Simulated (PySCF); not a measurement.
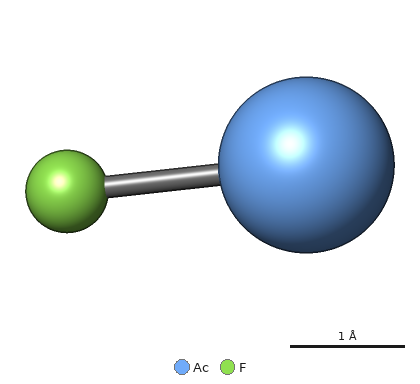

A diatomic species, drawn at its wB97X/ANO-RCC-VDZP bond length. The species is neutral and a spin singlet. Program: PySCF 2.14.0; spin-free X2C-1e, Gaussian nucleus.

Give the equilibrium distance, the harmonic wavenumber and the dissociation energy to ground-configuration atoms with BLYP/ANO-RCC-VDZP; SCS-MP2/ANO-RCC-VDZP; wB97X/ANO-RCC-VDZP.

The species is AcF.

```
               level  r_e (Å)  ω_e (cm⁻¹)  D_e (eV)
   BLYP/ANO-RCC-VDZP    2.159         507      6.96
SCS-MP2/ANO-RCC-VDZP    2.152         511      7.17
  wB97X/ANO-RCC-VDZP    2.148         513      7.06
```
